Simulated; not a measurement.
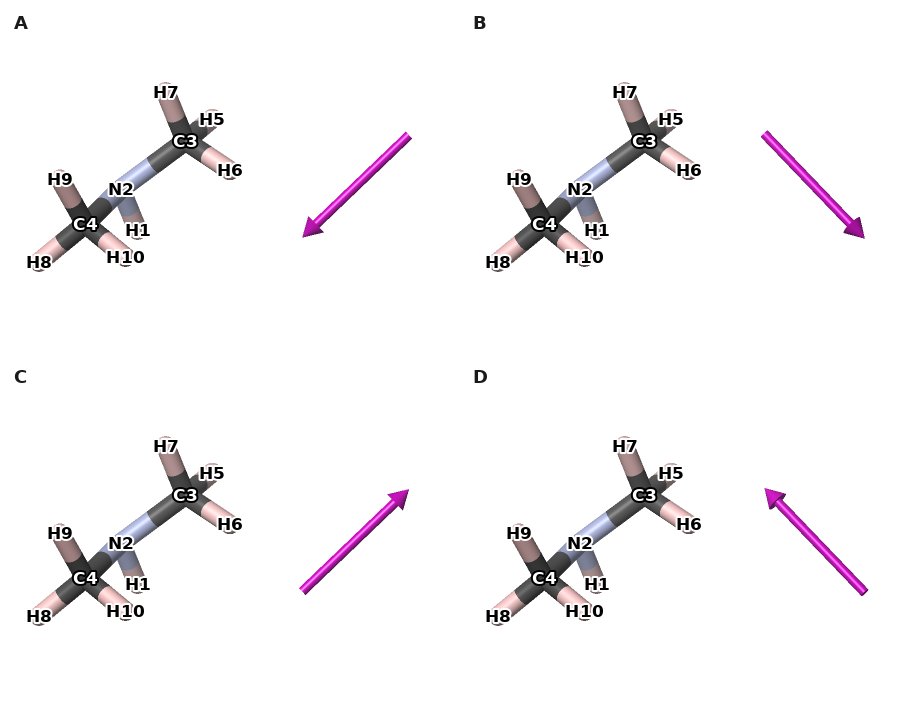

The same molecule four times, each with an arrow. The geometry was computed by an optimisation with PBE0-D4/def2-TZVP. Properties computed with RKS PBE0-D4/def2-TZVP.

**Which arrow points along the dipole moment, from the negative to the positive end?**

B. The dipole moment is 0.96 D; it points from the side of H7, H9 to the side of H6, H10 (the outermost atoms at the two ends).

A run of the PBE0-D4/def2-TZVP vibrational analysis behind this (10 atoms in its input) took 26 s on 8 threads of Arm Neoverse V2. The host was shared with other jobs. The program was a development build.
